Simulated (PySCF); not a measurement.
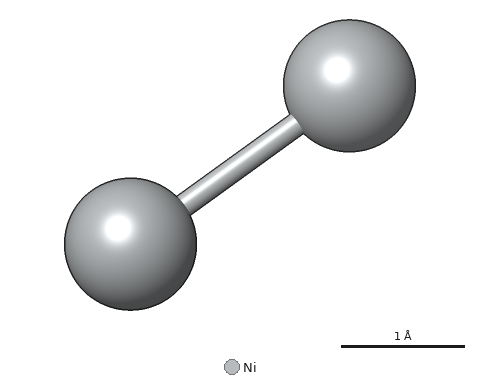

A diatomic species, drawn at its r2SCAN/x2c-TZVPPall bond length. Charge 0, singlet. Program: PySCF 2.14.0; spin-free X2C-1e, Gaussian nucleus.

Give the equilibrium distance, the harmonic wavenumber and the dissociation energy to ground-configuration atoms with PBE0/x2c-TZVPPall; r2SCAN/x2c-TZVPPall.

The species is Ni₂.

```
              level  r_e (Å)  ω_e (cm⁻¹)  D_e (eV)
  PBE0/x2c-TZVPPall    2.261         277      1.91
r2SCAN/x2c-TZVPPall    2.219         291      2.01
```

The determinant isn't a pure spin state (⟨S²⟩ up to 1.06).
